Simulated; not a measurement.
## Nudged elastic band of AlNH₄F₂ (part 1 of 2)

AlNH₄F₂, computed with RKS B3LYP-D4/def2-SVP.

The run did not end well. One setting was made poor on purpose. It belongs to a series of runs on one base structure; here: band between the two ends.

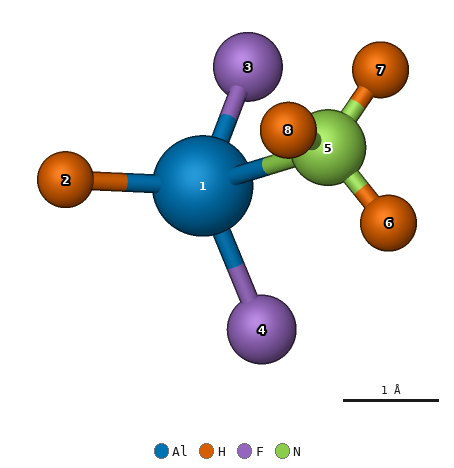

**Figure 1.** The structure as given in the input (ball-and-stick view, seen at a tilt; atoms are numbered from 1 in the order of the input). Sticks mark near contacts. Bond lengths as drawn: Al–F 1.68 Å, Al–H 1.58 Å, Al–N 2.04 Å and H–N 1.02 Å.

### Input file
```yaml
crystal:
  periodic: [false, false, false]
  atoms:
    - { symbol: Al, position_ang: [0.009044, -0.046091, 0.223753] }
    - { symbol: H, position_ang: [-0.233627, 0.904752, 1.461399] }
    - { symbol: F, position_ang: [1.538835, -0.061041, -0.478775] }
    - { symbol: F, position_ang: [-1.263304, -0.291556, -0.850942] }
    - { symbol: "N", position_ang: [0.067819, -1.951079, 0.959042] }
    - { symbol: H, position_ang: [-0.663842, -2.497432, 0.495958] }
    - { symbol: H, position_ang: [0.971783, -2.36376, 0.71242] }
    - { symbol: H, position_ang: [-0.058707, -2.039893, 1.969846] }
basis:
  gaussian: { orbitals: def2-SVP }
hamiltonian:
  xc: b3lyp
  dispersion: d4
neb:
  order_check: false
  images: 9
  f_tol: 0.05
  max_iterations: 60
  max_displacement: 0.02
  optimiser: lbfgs
  final_atoms:
    - { symbol: Al, position_ang: [0.09931807, -0.66825438, -0.09963952] }
    - { symbol: H, position_ang: [-0.23825028, 0.50442251, 1.90176327] }
    - { symbol: F, position_ang: [1.48178168, 0.23745583, -0.25175047] }
    - { symbol: F, position_ang: [-1.32601571, -0.00884518, -0.63625432] }
    - { symbol: "N", position_ang: [0.17379056, -2.34954699, 0.4102777] }
    - { symbol: H, position_ang: [-0.61713838, -2.98548164, 0.41294216] }
    - { symbol: H, position_ang: [1.02868004, -2.84474677, 0.64244622] }
    - { symbol: H, position_ang: [-0.23416498, -0.23110337, 2.11291596] }
  initial_path:
    images:
      - { positions_ang: [[0.009044, -0.046091, 0.223753], [-0.233627, 0.904752, 1.461399], [1.538835, -0.061041, -0.478775], [-1.263304, -0.291556, -0.850942], [0.067819, -1.951079, 0.959042], [-0.663842, -2.497432, 0.495958], [0.971783, -2.36376, 0.71242], [-0.058707, -2.039893, 1.969846]] }
      - { positions_ang: [[0.00874713, -0.03640166, 0.17976759], [-0.19602358, 0.72240269, 1.55173177], [1.52986222, -0.04530284, -0.54302849], [-1.29700449, -0.23417784, -0.8570797], [0.07368747, -1.98185864, 0.90648972], [-0.61115404, -2.57080684, 0.42656516], [0.90492624, -2.36138906, 0.88476883], [-0.04503995, -1.8385658, 1.94348612]] }
      - { positions_ang: [[0.00845026, -0.02671233, 0.13578217], [-0.15842016, 0.54005338, 1.64206453], [1.52088944, -0.02956468, -0.60728197], [-1.33070499, -0.17679968, -0.8632174], [0.07955595, -2.01263829, 0.85393744], [-0.55846608, -2.64418168, 0.35717233], [0.83806947, -2.35901812, 1.05711767], [-0.0313729, -1.63723861, 1.91712623]] }
      - { positions_ang: [[0.00815339, -0.01702299, 0.09179676], [-0.12081674, 0.35770407, 1.7323973], [1.51191666, -0.01382652, -0.67153546], [-1.36440548, -0.11942152, -0.86935511], [0.08542442, -2.04341793, 0.80138517], [-0.50577811, -2.71755652, 0.28777949], [0.77121271, -2.35664719, 1.2294665], [-0.01770585, -1.43591141, 1.89076635]] }
      - { positions_ang: [[0.00785652, -0.00733365, 0.04781134], [-0.08321332, 0.17535476, 1.82273007], [1.50294388, 0.00191164, -0.73578895], [-1.39810598, -0.06204336, -0.87549281], [0.0912929, -2.07419758, 0.74883289], [-0.45309015, -2.79093136, 0.21838666], [0.70435595, -2.35427625, 1.40181533], [-0.0040388, -1.23458421, 1.86440647]] }
      - { positions_ang: [[0.00755965, 0.00235568, 0.00382593], [-0.04560991, -0.00699455, 1.91306284], [1.4939711, 0.0176498, -0.80004244], [-1.43180647, -0.0046652, -0.88163051], [0.09716137, -2.10497722, 0.69628061], [-0.40040219, -2.86430619, 0.14899382], [0.63749919, -2.35190531, 1.57416417], [0.00962826, -1.03325701, 1.83804658]] }
      - { positions_ang: [[0.02591134, -0.13176633, -0.01686716], [-0.08413798, 0.09528886, 1.91080292], [1.49153322, 0.06161101, -0.69038404], [-1.41064832, -0.00550119, -0.83255527], [0.11248721, -2.15389118, 0.63908003], [-0.44374943, -2.88854128, 0.20178349], [0.71573536, -2.4504736, 1.38782058], [-0.03913039, -0.87282628, 1.89302046]] }
      - { positions_ang: [[0.04426302, -0.26588834, -0.03756025], [-0.12266606, 0.19757227, 1.90854301], [1.48909533, 0.10557221, -0.58072565], [-1.38949017, -0.00633719, -0.78348003], [0.12781305, -2.20280513, 0.58187945], [-0.48709666, -2.91277637, 0.25457315], [0.79397153, -2.5490419, 1.20147699], [-0.08788904, -0.71239555, 1.94799433]] }
      - { positions_ang: [[0.06261471, -0.40001036, -0.05825334], [-0.16119413, 0.29985568, 1.9062831], [1.48665745, 0.14953342, -0.47106726], [-1.36833202, -0.00717319, -0.7344048], [0.14313888, -2.25171908, 0.52467886], [-0.5304439, -2.93701146, 0.30736282], [0.8722077, -2.64761019, 1.0151334], [-0.13664769, -0.55196483, 2.00296821]] }
      - { positions_ang: [[0.08096639, -0.53413237, -0.07894643], [-0.19972221, 0.4021391, 1.90402318], [1.48421956, 0.19349463, -0.36140886], [-1.34717386, -0.00800919, -0.68532956], [0.15846472, -2.30063304, 0.46747828], [-0.57379114, -2.96124655, 0.36015249], [0.95044387, -2.74617848, 0.82878981], [-0.18540634, -0.3915341, 2.05794209]] }
      - { positions_ang: [[0.09931807, -0.66825438, -0.09963952], [-0.23825028, 0.50442251, 1.90176327], [1.48178168, 0.23745583, -0.25175047], [-1.32601571, -0.00884518, -0.63625432], [0.17379056, -2.34954699, 0.4102777], [-0.61713838, -2.98548164, 0.41294216], [1.02868004, -2.84474677, 0.64244622], [-0.23416498, -0.23110337, 2.11291596]] }
```

Machine: 1 thread of AMD EPYC (Zen 3), 32 GiB of memory available, shared host.

Run as:
```bash
dft run input.yaml --threads 1 --pin off --max-ram 2048MiB --backend cpu --events-out ev --progress --plain --runs-dir out
```

### Output
```
Engine: dft, x86_64-unknown-linux-gnu
Functional definition: B3LYP
  parameter a0 = 0.2
  parameter ax = 0.72
  parameter ac = 0.81
  exchange = (1 - a0 - ax)*slater_x + ax*b88_x + a0*exact_x
  correlation = (1 - ac)*vwn_rpa_c + ac*lyp_c
818 factors; integrals over basis functions are off by at most 5.3e-4 eV
mean field evaluation 1: about -13576.9621 eV, gradient 6.5e1 eV
mean field evaluation 2: about -13568.5602 eV, gradient 9.7e1 eV
mean field evaluation 4: about -13584.1733 eV, gradient 3.4e0 eV
mean field evaluation 8: about -13584.2072 eV, gradient 2.7e-2 eV
mean field -13584.20718671 eV, -499.2104064054 hartree, gradient 6.5e-5 eV, S^2 0.000000; 0 other end points of the search recorded, 0 dependent functions left out
the calculation of the forces begins
reference -13584.20742844 eV, -499.2104152887 hartree; 21, 21 occupied and 59, 59 virtual orbitals, 818 factors
820 factors; integrals over basis functions are off by at most 4.0e-4 eV
mean field evaluation 16: about -13555.7688 eV, gradient 1.2e2 eV
mean field -13583.32714924 eV, -499.1780656247 hartree, gradient 3.7e-5 eV, S^2 0.000000; 0 other end points of the search recorded, 0 dependent functions left out
[... from here on the field's lines of each further geometry are left out, up to the last ...]
NEB iter   1: max|band force component| = 1.074e1 eV/Å  barrier→ = 3.9856 eV  barrier← = 3.1164 eV  Δτ_max = 0.0200 Å  (269 SCF iters)
NEB iter   2: max|band force component| = 7.216e0 eV/Å  barrier→ = 3.9148 eV  barrier← = 3.0456 eV  Δτ_max = 0.0200 Å  (250 SCF iters)
NEB iter   3: max|band force component| = 4.901e0 eV/Å  barrier→ = 3.7629 eV  barrier← = 2.8937 eV  Δτ_max = 0.0200 Å  (249 SCF iters)
NEB iter   4: max|band force component| = 3.946e0 eV/Å  barrier→ = 3.5800 eV  barrier← = 2.7109 eV  Δτ_max = 0.0200 Å  (248 SCF iters)
NEB iter   5: max|band force component| = 3.737e0 eV/Å  barrier→ = 3.4060 eV  barrier← = 2.5368 eV  Δτ_max = 0.0200 Å  (249 SCF iters)
NEB iter   6: max|band force component| = 3.505e0 eV/Å  barrier→ = 3.2399 eV  barrier← = 2.3707 eV  Δτ_max = 0.0200 Å  (237 SCF iters)
NEB iter   7: max|band force component| = 3.255e0 eV/Å  barrier→ = 3.0804 eV  barrier← = 2.2113 eV  Δτ_max = 0.0200 Å  (238 SCF iters)
NEB iter   8: max|band force component| = 3.010e0 eV/Å  barrier→ = 2.9318 eV  barrier← = 2.0627 eV  Δτ_max = 0.0200 Å  (236 SCF iters)
NEB iter   9: max|band force component| = 2.781e0 eV/Å  barrier→ = 2.7928 eV  barrier← = 1.9236 eV  Δτ_max = 0.0200 Å  (236 SCF iters)
NEB iter  10: max|band force component| = 2.563e0 eV/Å  barrier→ = 2.6626 eV  barrier← = 1.7935 eV  Δτ_max = 0.0200 Å  (236 SCF iters)
NEB iter  11: max|band force component| = 2.350e0 eV/Å  barrier→ = 2.5432 eV  barrier← = 1.6741 eV  Δτ_max = 0.0200 Å  (234 SCF iters)
NEB iter  12: max|band force component| = 2.137e0 eV/Å  barrier→ = 2.4336 eV  barrier← = 1.5645 eV  Δτ_max = 0.0200 Å  (234 SCF iters)
NEB iter  13: max|band force component| = 1.950e0 eV/Å  barrier→ = 2.3365 eV  barrier← = 1.4673 eV  Δτ_max = 0.0200 Å  (225 SCF iters)
NEB iter  14: max|band force component| = 1.760e0 eV/Å  barrier→ = 2.2475 eV  barrier← = 1.3783 eV  Δτ_max = 0.0200 Å  (232 SCF iters)
NEB iter  15: max|band force component| = 1.584e0 eV/Å  barrier→ = 2.1653 eV  barrier← = 1.2961 eV  Δτ_max = 0.0200 Å  (233 SCF iters)
NEB iter  16: max|band force component| = 1.418e0 eV/Å  barrier→ = 2.0889 eV  barrier← = 1.2197 eV  Δτ_max = 0.0200 Å  (227 SCF iters)
NEB iter  17: max|band force component| = 1.228e0 eV/Å  barrier→ = 2.0161 eV  barrier← = 1.1470 eV  Δτ_max = 0.0200 Å  (231 SCF iters)
NEB iter  18: max|band force component| = 1.108e0 eV/Å  barrier→ = 1.9492 eV  barrier← = 1.0800 eV  Δτ_max = 0.0200 Å  (234 SCF iters)
NEB iter  19: max|band force component| = 9.318e-1 eV/Å  barrier→ = 1.8863 eV  barrier← = 1.0172 eV  Δτ_max = 0.0200 Å  (231 SCF iters)
NEB iter  20: max|band force component| = 7.456e-1 eV/Å  barrier→ = 1.8299 eV  barrier← = 0.9608 eV  Δτ_max = 0.0200 Å  (233 SCF iters)
NEB iter  21: max|band force component| = 6.721e-1 eV/Å  barrier→ = 1.7837 eV  barrier← = 0.9145 eV  Δτ_max = 0.0200 Å  (232 SCF iters)
NEB iter  22: max|band force component| = 5.121e-1 eV/Å  barrier→ = 1.7426 eV  barrier← = 0.8735 eV  Δτ_max = 0.0200 Å  (227 SCF iters)
NEB iter  23: max|band force component| = 6.348e-1 eV/Å  barrier→ = 1.7087 eV  barrier← = 0.8395 eV  CI = image 5  Δτ_max = 0.0093 Å  (219 SCF iters)
NEB iter  24: max|band force component| = 4.720e-1 eV/Å  barrier→ = 1.7034 eV  barrier← = 0.8343 eV  CI = image 5  Δτ_max = 0.0200 Å  (205 SCF iters)
NEB iter  25: max|band force component| = 3.968e-1 eV/Å  barrier→ = 1.6932 eV  barrier← = 0.8240 eV  CI = image 5  Δτ_max = 0.0200 Å  (219 SCF iters)
NEB iter  26: max|band force component| = 3.852e-1 eV/Å  barrier→ = 1.6796 eV  barrier← = 0.8105 eV  CI = image 5  Δτ_max = 0.0200 Å  (217 SCF iters)
NEB iter  27: max|band force component| = 3.945e-1 eV/Å  barrier→ = 1.6658 eV  barrier← = 0.7966 eV  CI = image 5  Δτ_max = 0.0077 Å  (220 SCF iters)
NEB iter  28: max|band force component| = 2.249e-1 eV/Å  barrier→ = 1.6614 eV  barrier← = 0.7923 eV  CI = image 5  Δτ_max = 0.0071 Å  (196 SCF iters)
NEB iter  29: max|band force component| = 2.609e-1 eV/Å  barrier→ = 1.6569 eV  barrier← = 0.7877 eV  CI = image 5  Δτ_max = 0.0058 Å  (189 SCF iters)
NEB iter  30: max|band force component| = 2.220e-1 eV/Å  barrier→ = 1.6536 eV  barrier← = 0.7845 eV  CI = image 5  Δτ_max = 0.0084 Å  (194 SCF iters)
NEB iter  31: max|band force component| = 3.749e-1 eV/Å  barrier→ = 1.6492 eV  barrier← = 0.7801 eV  CI = image 5  Δτ_max = 0.0071 Å  (187 SCF iters)
NEB iter  32: max|band force component| = 2.111e-1 eV/Å  barrier→ = 1.6461 eV  barrier← = 0.7769 eV  CI = image 5  Δτ_max = 0.0053 Å  (194 SCF iters)
NEB iter  33: max|band force component| = 2.525e-1 eV/Å  barrier→ = 1.6433 eV  barrier← = 0.7742 eV  CI = image 5  Δτ_max = 0.0052 Å  (175 SCF iters)
NEB iter  34: max|band force component| = 2.006e-1 eV/Å  barrier→ = 1.6409 eV  barrier← = 0.7717 eV  CI = image 5  Δτ_max = 0.0074 Å  (181 SCF iters)
NEB iter  35: max|band force component| = 3.648e-1 eV/Å  barrier→ = 1.6374 eV  barrier← = 0.7683 eV  CI = image 5  Δτ_max = 0.0068 Å  (186 SCF iters)
NEB iter  36: max|band force component| = 1.980e-1 eV/Å  barrier→ = 1.6349 eV  barrier← = 0.7658 eV  CI = image 5  Δτ_max = 0.0046 Å  (191 SCF iters)
NEB iter  37: max|band force component| = 2.420e-1 eV/Å  barrier→ = 1.6328 eV  barrier← = 0.7636 eV  CI = image 5  Δτ_max = 0.0048 Å  (170 SCF iters)
NEB iter  38: max|band force component| = 1.825e-1 eV/Å  barrier→ = 1.6308 eV  barrier← = 0.7616 eV  CI = image 5  Δτ_max = 0.0069 Å  (179 SCF iters)
NEB iter  39: max|band force component| = 3.538e-1 eV/Å  barrier→ = 1.6278 eV  barrier← = 0.7587 eV  CI = image 5  Δτ_max = 0.0066 Å  (179 SCF iters)
NEB iter  40: max|band force component| = 1.821e-1 eV/Å  barrier→ = 1.6257 eV  barrier← = 0.7566 eV  CI = image 5  Δτ_max = 0.0042 Å  (188 SCF iters)
NEB iter  41: max|band force component| = 2.325e-1 eV/Å  barrier→ = 1.6240 eV  barrier← = 0.7548 eV  CI = image 5  Δτ_max = 0.0045 Å  (170 SCF iters)
NEB iter  42: max|band force component| = 1.683e-1 eV/Å  barrier→ = 1.6223 eV  barrier← = 0.7531 eV  CI = image 5  Δτ_max = 0.0067 Å  (178 SCF iters)
NEB iter  43: max|band force component| = 3.440e-1 eV/Å  barrier→ = 1.6197 eV  barrier← = 0.7505 eV  CI = image 5  Δτ_max = 0.0064 Å  (180 SCF iters)
NEB iter  44: max|band force component| = 1.676e-1 eV/Å  barrier→ = 1.6179 eV  barrier← = 0.7488 eV  CI = image 5  Δτ_max = 0.0039 Å  (184 SCF iters)
NEB iter  45: max|band force component| = 2.245e-1 eV/Å  barrier→ = 1.6164 eV  barrier← = 0.7472 eV  CI = image 5  Δτ_max = 0.0043 Å  (169 SCF iters)
NEB iter  46: max|band force component| = 1.569e-1 eV/Å  barrier→ = 1.6149 eV  barrier← = 0.7458 eV  CI = image 5  Δτ_max = 0.0064 Å  (171 SCF iters)
NEB iter  47: max|band force component| = 3.356e-1 eV/Å  barrier→ = 1.6126 eV  barrier← = 0.7434 eV  CI = image 5  Δτ_max = 0.0062 Å  (180 SCF iters)
NEB iter  48: max|band force component| = 1.558e-1 eV/Å  barrier→ = 1.6111 eV  barrier← = 0.7419 eV  CI = image 5  Δτ_max = 0.0036 Å  (183 SCF iters)
NEB iter  49: max|band force component| = 2.178e-1 eV/Å  barrier→ = 1.6097 eV  barrier← = 0.7406 eV  CI = image 5  Δτ_max = 0.0042 Å  (169 SCF iters)
NEB iter  50: max|band force component| = 1.474e-1 eV/Å  barrier→ = 1.6085 eV  barrier← = 0.7393 eV  CI = image 5  Δτ_max = 0.0061 Å  (171 SCF iters)
NEB iter  51: max|band force component| = 3.282e-1 eV/Å  barrier→ = 1.6063 eV  barrier← = 0.7372 eV  CI = image 5  Δτ_max = 0.0061 Å  (178 SCF iters)
NEB iter  52: max|band force component| = 1.536e-1 eV/Å  barrier→ = 1.6050 eV  barrier← = 0.7359 eV  CI = image 5  Δτ_max = 0.0034 Å  (182 SCF iters)
NEB iter  53: max|band force component| = 2.117e-1 eV/Å  barrier→ = 1.6038 eV  barrier← = 0.7347 eV  CI = image 5  Δτ_max = 0.0040 Å  (167 SCF iters)
NEB iter  54: max|band force component| = 1.394e-1 eV/Å  barrier→ = 1.6027 eV  barrier← = 0.7336 eV  CI = image 5  Δτ_max = 0.0059 Å  (172 SCF iters)
NEB iter  55: max|band force component| = 3.214e-1 eV/Å  barrier→ = 1.6008 eV  barrier← = 0.7316 eV  CI = image 5  Δτ_max = 0.0060 Å  (178 SCF iters)
NEB iter  56: max|band force component| = 1.517e-1 eV/Å  barrier→ = 1.5996 eV  barrier← = 0.7305 eV  CI = image 5  Δτ_max = 0.0032 Å  (183 SCF iters)
NEB iter  57: max|band force component| = 2.059e-1 eV/Å  barrier→ = 1.5985 eV  barrier← = 0.7294 eV  CI = image 5  Δτ_max = 0.0039 Å  (165 SCF iters)
NEB iter  58: max|band force component| = 1.332e-1 eV/Å  barrier→ = 1.5976 eV  barrier← = 0.7284 eV  CI = image 5  Δτ_max = 0.0057 Å  (175 SCF iters)
NEB iter  59: max|band force component| = 3.150e-1 eV/Å  barrier→ = 1.5958 eV  barrier← = 0.7266 eV  CI = image 5  Δτ_max = 0.0059 Å  (176 SCF iters)
the calculation of the forces begins
reference -13583.24382594 eV, -499.1750035499 hartree; 21, 21 occupied and 59, 59 virtual orbitals, 820 factors
these checks for a lower state are left out or cut short: starts, cluster_reference, orbital_swaps, neighbouring_geometries, increment
820 factors; integrals over basis functions are off by at most 5.4e-4 eV
mean field -13583.30768547 eV, -499.1773503442 hartree, gradient 7.1e-5 eV, S^2 0.000000; 0 other end points of the search recorded, 0 dependent functions left out
the calculation of the forces begins
reference -13583.30792386 eV, -499.1773591049 hartree; 21, 21 occupied and 59, 59 virtual orbitals, 820 factors
NEB iter  60: max|band force component| = 1.498e-1 eV/Å  barrier→ = 1.5948 eV  barrier← = 0.7256 eV  CI = image 5  Δτ_max = 0.0030 Å  (182 SCF iters)
```

Time and hardware: the B3LYP-D4/def2-SVP path search behind this (8 atoms in its input) lasted 18 min of wall time on one thread of AMD EPYC 7R43 (Zen 3). The machine was shared, so the time is rough. The program was a development build.
